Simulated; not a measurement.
System: C₃H₄FGa.

```xyz
9

C     1.9111    0.6602   -0.5827
C     1.7625   -0.2594    0.3974
C     0.7409   -1.3537    0.1061
F    -0.3137   -0.2771   -3.1566
Ga    0.5503   -0.3102   -1.6244
H     2.5896    1.5079   -0.5522
H     2.3179   -0.2481    1.3404
H     1.1645   -2.3621    0.0522
H    -0.1120   -1.3677    0.7928
```

Geometry: B3LYP/6-31G*.

These are results of isolated molecule in a Gaussian basis; Kohn-Sham density functional theory, functional PBE0, not measurements.

> What will maps of the electron density and electron localisation function show?

C–C (1.35 Å): the density is about 2.3 e/Å³ at the midpoint; the ELF peaks at about 0.95 between the atoms; a covalent bond.
Ga–F (1.76 Å): ρ is about 0.89 e/Å³ halfway; the ELF peaks at about 0.80 in the valence shell of F, 0.5 Å from its nucleus, and is about 0.20 at the midpoint.
C–Ga (1.97 Å): ρ at the midpoint is about 0.73 e/Å³; the ELF peaks at about 0.85 in the valence shell of C, 0.7 Å from its nucleus, and is about 0.45 at the midpoint.
C–H (1.09 Å): ρ is about 2 e/Å³ halfway; the ELF climbs to about 1 towards the hydrogen, as it does in any bond to H: an ordinary covalent bond to hydrogen.

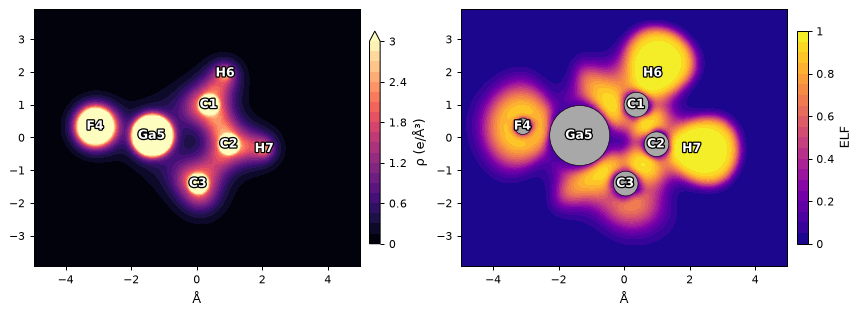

Computed electron density and electron localisation function on the plane of atoms C1, C2 and Ga5, in this order. Grey discs cover the atomic cores in the ELF map. 

The run behind this (9 atoms in its input) took 7.5 s of wall time on 2 threads of Intel Xeon Platinum 8488C (Sapphire Rapids). Command: `dft run input.yaml --threads 2 --pin off --max-ram 4350MiB --events-out events.jsonl --progress --plain --runs-dir runs`. The host was shared with other jobs. The program was a development build.
